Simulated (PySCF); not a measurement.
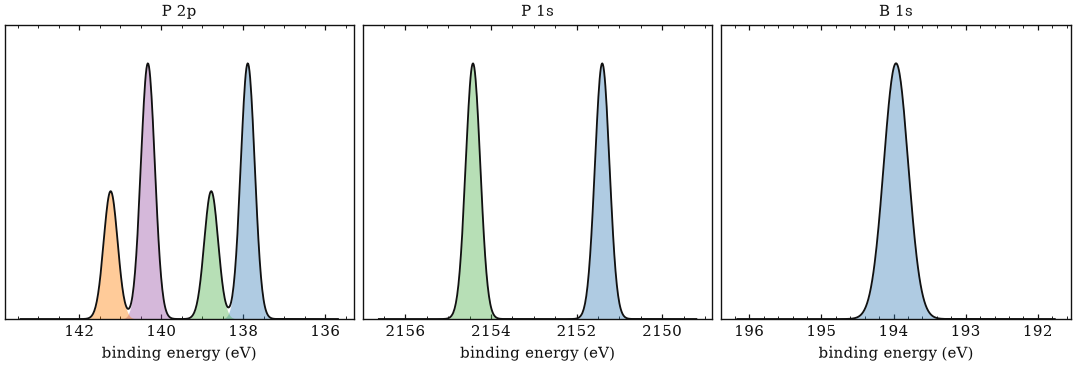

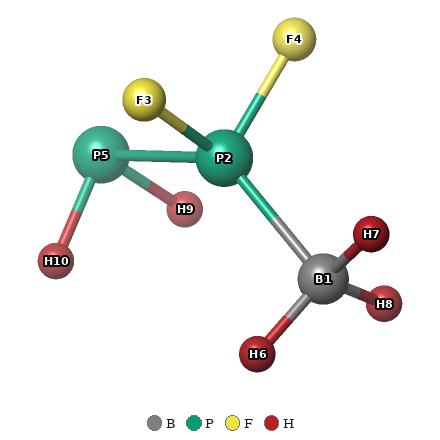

Simulated XPS of BP₂H₅F₂, SMILES [BH3-][P+](F)(F)P. Vertical core-electron binding energies by ΔSCF (SCAN, pcX-2 on the ionised atom, pcseg-1 elsewhere, spin-free X2C; PySCF 2.14.0, at a GFN2-xTB geometry (no frequency check)), gas phase, against the vacuum level. One atom of each kind was ionised; within a panel, areas follow the number of like atoms and 2j + 1 (2p levels are split by first-order spin-orbit coupling, an approximation), each panel is scaled alone, Gaussians of 0.4 eV full width. Only the regions named are shown.

Question: Which atoms give which peak?

Answer:
```tsv
level	atoms	binding energy (eV)
P 2p1/2	P2	141.2
P 2p3/2	P2	140.3
P 2p1/2	P5	138.8
P 2p3/2	P5	137.9
P 1s	P2	2154.4
P 1s	P5	2151.4
B 1s	B1	194.0
```

Question: How large is the chemical shift across the P 2p region?

Answer: 2.4 eV, from P5 at 137.9 eV to P2 at 140.3 eV.

Caveats: the tight-binding geometry is rougher than a DFT one and adds to the error.

Time and hardware: the PySCF run behind this (10 atoms in its input) took 65 s of wall time on one thread of Arm Neoverse N1, with a peak memory of 0.47 GiB. The host was shared with other jobs, which can slow a run.
